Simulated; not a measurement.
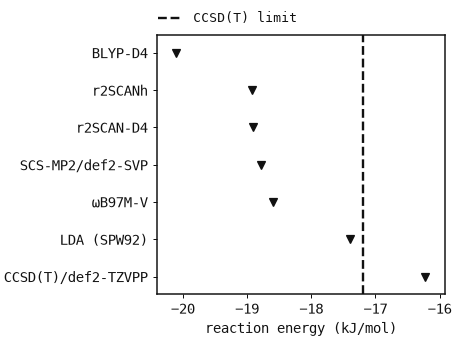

Electronic reaction energy of AlH₂TeOF ([OH][Al]([F])[TeH]) + GeH₄S ([SH][GeH3]) → GeH₄Te ([GeH3][TeH]) + AlH₂SOF ([OH][Al]([F])[SH]) (SMILES in brackets) at several levels (functionals in def2-TZVPP unless a basis is named), isolated molecules at PBE0-D4 triple-zeta geometries, minima by their frequencies, no zero-point or thermal terms. The line is frozen-core CCSD(T) at the basis limit (MP2 extrapolated from triple and quadruple zeta, plus CCSD(T) less MP2 in a smaller set). No dispersion term is added to r2SCANh. The distance of SCS-MP2/def2-SVP and CCSD(T)/def2-TZVPP to the limit includes basis error. Core potentials past Kr.

**What range do the values span, the line included?**

From −20.1 kJ/mol (BLYP-D4) to −16.2 kJ/mol (CCSD(T)/def2-TZVPP).

**Which level comes closest to the line (CCSD(T) limit), and which misses most?**

Closest LDA (SPW92) (−17.4 kJ/mol), against −17.2 kJ/mol; farthest BLYP-D4 (−20.1 kJ/mol).

Note: no scalar relativity up to krypton; outer-core shells are correlated without core-valence functions, which makes the correlated values less sure; spin-orbit coupling is left out, and with Te it can shift these values.
